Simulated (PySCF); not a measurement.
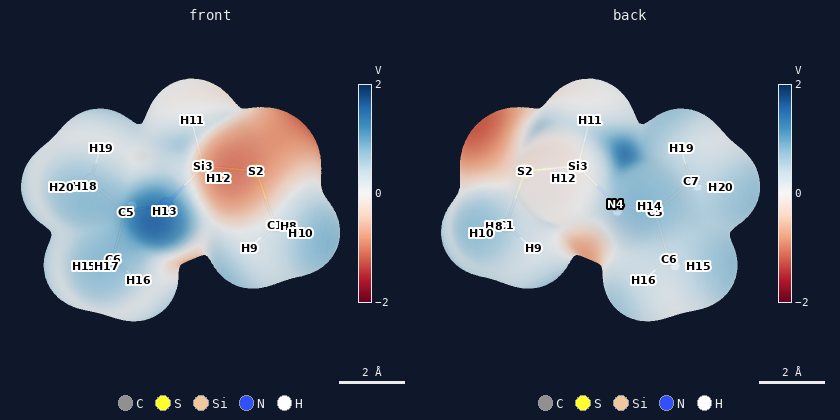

Figure. C4H13NSSi. The molecular electrostatic potential painted on the density surface at 0.002 e/bohr³, seen from the front and from behind; red is negative and blue positive.

Geometry: GFN2-xTB.

Theory: PBE0/def2-SVPD, SCF density, gas phase (PySCF).

```xyz
20

C     3.4278    0.2045   -0.3531
S     2.6873    1.4759    0.7181
Si    0.7266    1.5925   -0.1446
N     0.0026    0.0659    0.1146
C    -1.3247   -0.2805   -0.3496
C    -1.3994   -1.7832   -0.6107
C    -2.3992    0.1571    0.6456
H     3.5176    0.5937   -1.3625
H     2.8100   -0.6873   -0.3449
H     4.4105   -0.0162    0.0499
H     0.1509    2.7725    0.4943
H     0.8514    1.7650   -1.5898
H     0.2438   -0.4409    0.9564
H    -1.4758    0.2576   -1.2908
H    -2.3688   -2.0475   -1.0246
H    -0.6264   -2.0808   -1.3147
H    -1.2542   -2.3348    0.3164
H    -2.2623   -0.3542    1.5964
H    -2.3330    1.2287    0.8160
H    -3.3898   -0.0772    0.2648
```

Question: Describe the electrostatic potential map.

Answer: The most negative region (about −1.2 V, or −28 kcal/mol for a unit charge) lies over S2, the most positive (about +1.5 V, or +35 kcal/mol for a unit charge) over H13.

The TDDFT PBE0/def2-SVPD run behind this (20 atoms in its input) took 54 s on one thread of Arm Neoverse V2, with a peak memory of 1.1 GiB. The host was shared with other jobs.
